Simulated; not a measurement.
# Structure: Puckered GeS bilayer

Puckered GeS bilayer; a = 4.245 Å and b = 3.706 Å in the plane. Cell and atoms were relaxed with PBE with D3(BJ) dispersion.

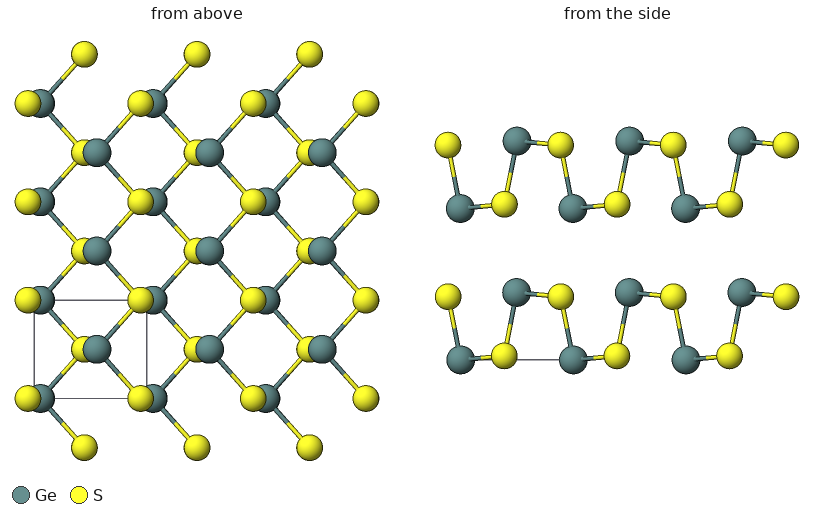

Two layers lie on one another. The gap between them, from the highest nuclei of one to the lowest of the next, measures 3.17 Å, and no bonds cross it. The closest atoms on its two sides are 3.36 Å apart. Each Ge has three S neighbours, 2.43–2.50 Å away.

Measured cost: 2.8 min on 4 threads of Intel Xeon Platinum 8488C (Sapphire Rapids), shared host (cell relaxation, PBE-D3(BJ), GeS, 8 atoms, k-mesh 8×8×1, cutoff 420 eV).
